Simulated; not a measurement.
A series of calculations on C$_{2}$H$_{2}$ClF$_{3}$

### Relaxation

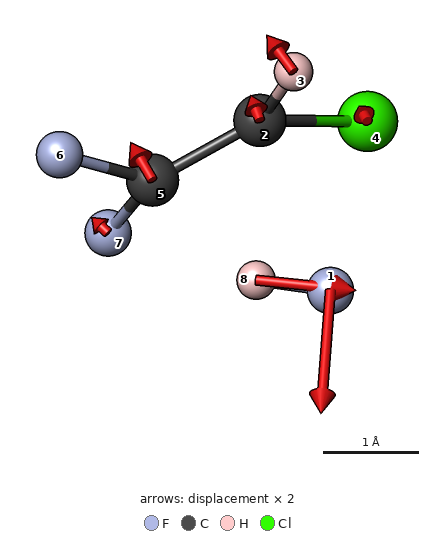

This is a relaxation of C$_{2}$H$_{2}$ClF$_{3}$ (started from a transition state, displaced along its imaginary mode). The starting structure is drawn; red arrows show the displacements, 2 times their true length. The two geometries are superimposed by the best rigid fit.

Style: ball-and-stick. Shown from a free direction.

Computed with RKS PBE0-D4/def2-TZVP.

Input file:
```yaml
crystal:
  periodic: [false, false, false]
  atoms:
    - {symbol: F, position_ang: [-1.602851, -0.902643, -0.262397]}
    - {symbol: C, position_ang: [0.481956, -0.116825, -0.545346]}
    - {symbol: H, position_ang: [0.679939, -1.192377, -0.719585]}
    - {symbol: Cl, position_ang: [0.227279, 0.765819, -1.963618]}
    - {symbol: C, position_ang: [0.347871, 0.387888, 0.639238]}
    - {symbol: F, position_ang: [0.834568, -0.243764, 1.712436]}
    - {symbol: F, position_ang: [0.180924, 1.684430, 0.865020]}
    - {symbol: H, position_ang: [-1.149885, -0.382626, 0.274351]}
basis:
  gaussian: {orbitals: def2-TZVP}
hamiltonian: {xc: pbe0, dispersion: d4}
relax: {f_tol: 0.005, max_steps: 200}
```

Q: What happened in the run?

A: The atom that moves furthest after the best rigid fit is F1 (0.74 Å). By element the largest moves are F 0.74 Å, H 0.56 Å, C 0.26 Å, Cl 0.14 Å. Some distances before and after: F1–H8 0.874 → 0.927 Å, C2–C5 1.295 → 1.327 Å, C5–F6 1.337 → 1.306 Å, C2–H3 1.107 → 1.080 Å. Among the angles between lasting bonds that change: H3–C2–Cl4 113.7° → 117.7°, H3–C2–C5 122.8° → 119.9°, C2–C5–F6 120.8° → 123.0°. The energy falls by 1.222 eV in 17 accepted moves (20 points after the start). The largest force component goes from 4.2 to 0.0027 eV/Å. The line search rejected the trial steps at points 7, 12, 14 of the run, counted from 0.

### Reaction

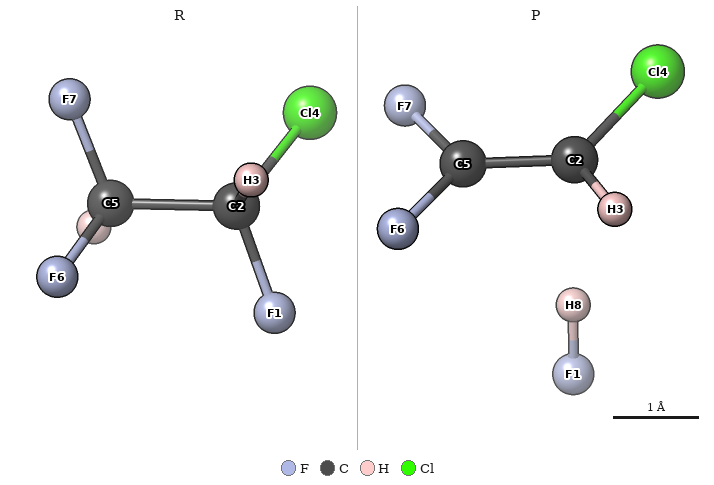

Reactant (R) and product (P) of one elementary step of C2H2ClF3. The picture is a ball-and-stick view, seen face on.

Stationary points at PBE0-D4/def2-TZVP, single-point energies with CCSD(T)/CBS, wB97M-V, r2SCAN0-D4, B3LYP-D4, B97M-V, PBE0-D4 (def2-TZVPP where no basis is named). The energies are electronic, without zero-point or thermal terms, and both ends are the minima reached downhill from the saddle, with any fragments still in contact. CCSD(T)/CBS stands for a frozen-core estimate: MP2 correlation extrapolated from def2-TZVPP and def2-QZVPP, CCSD(T) minus MP2 from the smaller set.

R:
```xyz
8

F    -0.7878   -1.4431   -0.6162
C     0.0757   -0.4020   -0.6240
H     1.0944   -0.7726   -0.7518
Cl   -0.2966    0.6743   -1.9678
C    -0.0644    0.3491    0.6930
F     0.2100   -0.5080    1.6988
F     0.8391    1.3461    0.7376
H    -1.0706    0.7561    0.8305
```

P:
```xyz
8

F    -2.2305   -1.0486    0.0952
C     0.6405   -0.0569   -0.5710
H     0.9364   -1.0884   -0.6949
Cl    0.3416    0.8583   -1.9805
C     0.5935    0.4766    0.6432
F     0.8492   -0.2022    1.7292
F     0.2933    1.7128    0.9133
H    -1.4243   -0.6517   -0.1344
```

What is the transition state like, and how high is the barrier?

Counted by bonded pieces, R holds C₂H₂ClF₃ and P holds C₂HClF₂ + HF. From R over the saddle to P, a bond forms: F1–H8 (2.65 → 1.25 → 0.93 Å). Bonds break: F1–C2 (1.35 → 1.98 → 3.11 Å), C5–H8 (1.09 → 1.34 → 2.44 Å). The saddle has one imaginary mode, 1948i cm⁻¹. With CCSD(T)/CBS the barrier is 3.55 eV from R and 2.76 eV from P, and P lies 0.79 eV above R.

| level | barrier from R (eV) | barrier from P (eV) | P less R (eV) |
| --- | --- | --- | --- |
| CCSD(T)/CBS | 3.55 | 2.76 | 0.79 |
| wB97M-V | 3.45 | 2.60 | 0.85 |
| r2SCAN0-D4 | 3.54 | 2.64 | 0.90 |
| B3LYP-D4 | 3.26 | 2.53 | 0.73 |
| B97M-V | 3.36 | 2.55 | 0.81 |
| PBE0-D4 | 3.37 | 2.55 | 0.82 |

Against CCSD(T)/CBS, r2SCAN0-D4 comes closest on the barrier from R (−0.02 eV) and B3LYP-D4 misses most (−0.29 eV).

Saddle geometry:

```xyz
8

F    -1.4839   -0.9352   -0.4250
C     0.3443   -0.1933   -0.6025
H     0.7015   -1.2058   -0.7310
Cl    0.2400    0.7634   -1.9641
C     0.1665    0.3507    0.7021
F     0.8575   -0.2423    1.6869
F     0.1984    1.6760    0.8454
H    -1.0246   -0.2137    0.4883
```

The saddle point in the same view, with dashed sticks for the bonds that form or break:

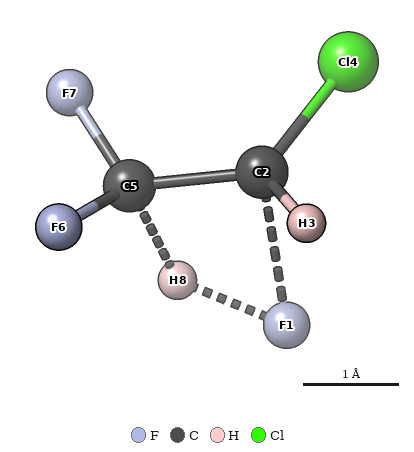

### Reaction

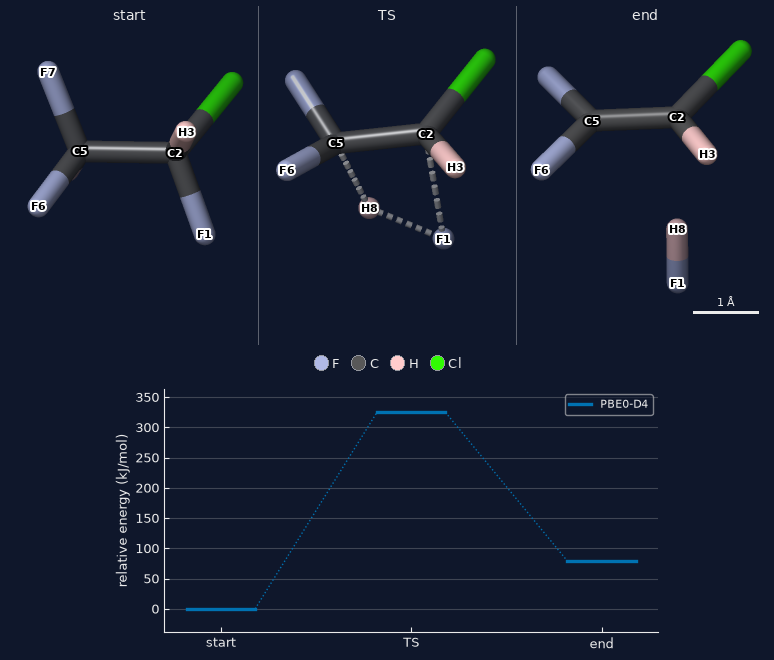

A reaction step of C2H2ClF3, with its energy diagram. Style: stick. Shown face on. Dashed sticks mark bonds that form or break.

Stationary points at PBE0-D4/def2-TZVP, single-point energies with PBE0-D4 (def2-TZVPP where no basis is named). The energies are electronic, without zero-point or thermal terms, and both ends are the minima reached downhill from the saddle, with any fragments still in contact.

Q: Describe the step and its energetics.

A: Counted by bonded pieces, the start holds C₂H₂ClF₃ and the end holds C₂HClF₂ + HF. From the start over the saddle to the end, a bond forms: F–H (2.65 → 1.25 → 0.93 Å). Bonds break: C–F (1.35 → 1.98 → 3.11 Å), C–H (1.09 → 1.34 → 2.44 Å). The saddle has one imaginary mode, 1948i cm⁻¹. With PBE0-D4 the barrier is 324.9 kJ/mol from the start and 245.7 kJ/mol from the end, and the end lies 79.2 kJ/mol above the start.

Wall times with 8 atoms in the input, where recorded: B3LYP-D4/def2-TZVPP (3 runs), 1.9 to 2.1 s each; PBE0-D4/def2-TZVPP (3 runs), 2.2 to 2.5 s each; r2SCAN0-D4/def2-TZVPP (3 runs), 3.6 to 4 s each; wB97M-V/def2-TZVPP (3 runs), 5.5 to 6.5 s each; B97M-V/def2-TZVPP (3 runs), 6.5 to 7.5 s each; PBE0-D4/def2-TZVP, 58 s; PBE0-D4/def2-TZVP vibrational analysis (3 runs), 97 s to 1.7 min each. They ran on 4 threads (processor not recorded). The times give a sense of scale, and aren't a controlled comparison. The program was a development build.
